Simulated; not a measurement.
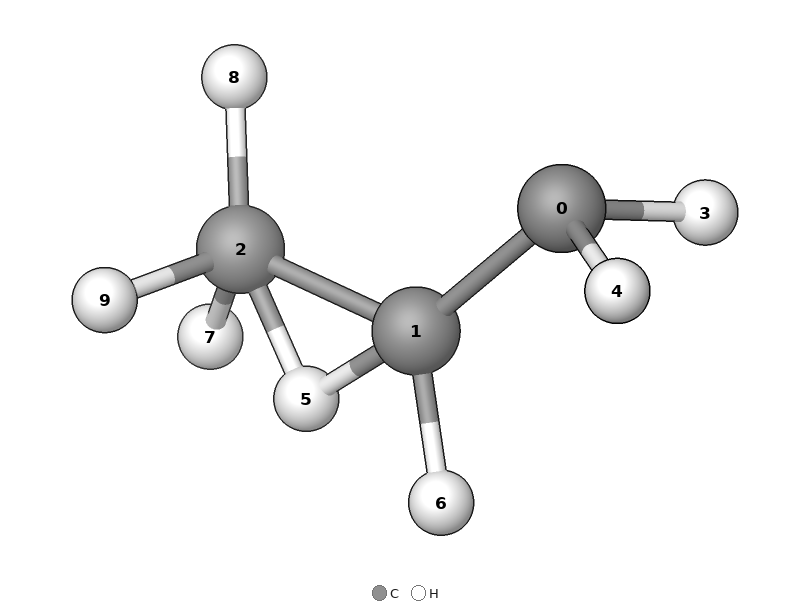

The picture shows the input geometry. Atoms are numbered from 0, in the order of the input.

Input file:

```yaml
crystal:
  periodic: [false, false, false]
  atoms:
    - {symbol: C, position_ang: [-0.816222, 0.873416, -0.464489]}
    - {symbol: C, position_ang: [0.173516, -0.154684, -0.422513]}
    - {symbol: C, position_ang: [0.696186, -0.765039, 0.757617]}
    - {symbol: H, position_ang: [-1.706287, 0.291696, -0.812734]}
    - {symbol: H, position_ang: [-0.666277, 1.585515, -1.282344]}
    - {symbol: H, position_ang: [0.822581, -0.973296, -0.243100]}
    - {symbol: H, position_ang: [0.566060, -0.506582, -1.379739]}
    - {symbol: H, position_ang: [0.930667, -1.826511, 0.627342]}
    - {symbol: H, position_ang: [0.174433, -0.528017, 1.682604]}
    - {symbol: H, position_ang: [1.712315, -0.299113, 0.802346]}
basis:
  gaussian: {orbitals: def2-SVP}
total_charge: 1
hamiltonian: {xc: pbe, dispersion: d4}
relax: {f_tol: 0.03, max_steps: 250}
```

It was started with:

```sh
dft run in.yaml --threads 2 --pin off --events-out ev --progress --plain --max-ram 4352MiB
```

Result (its end):

```
mean field -3209.48560563 eV, -117.9464205394 hartree, gradient 2.1e-5 eV, S^2 0.000000; 1 other end points of the search recorded, 0 dependent functions left out
the calculation of the forces begins
reference -3209.48563559 eV, -117.9464216404 hartree; 12, 12 occupied and 65, 65 virtual orbitals, 880 factors
Total energy: -3209.58359900 eV, -117.9500217294 hartree
Atom 0 at    -0.770563     0.279508    -0.786537 Å, force     0.011155    -0.021652    -0.015670 eV/Å
Atom 1 at     0.513375    -0.243824    -0.406749 Å, force     0.007664    -0.003972    -0.012378 eV/Å
Atom 2 at     0.899000    -0.711014     0.897341 Å, force     0.007815     0.014570    -0.007491 eV/Å
Atom 3 at    -1.491293     0.451210     0.032204 Å, force    -0.020531     0.008284     0.011908 eV/Å
Atom 4 at    -0.691163     1.121459    -1.513666 Å, force     0.010202     0.007146     0.011797 eV/Å
Atom 5 at    -1.174725    -0.528917    -1.469695 Å, force     0.001687     0.000355     0.011291 eV/Å
Atom 6 at     1.284667    -0.300103    -1.204652 Å, force     0.006452    -0.003348    -0.004717 eV/Å
Atom 7 at     1.509685    -1.644320     0.839246 Å, force    -0.008543    -0.007503    -0.010395 eV/Å
Atom 8 at     0.103217    -0.742676     1.662182 Å, force    -0.002856    -0.003848     0.014831 eV/Å
Atom 9 at     1.704772     0.016061     1.215316 Å, force    -0.013045     0.009967     0.000824 eV/Å
Dipole moment:     0.119980    -0.020331    -0.126049 e Å
```

The calculation behind this (10 atoms in its input) needed 19 s of wall time on 2 threads of Arm Neoverse V2. The host was shared, and the program was a development build.
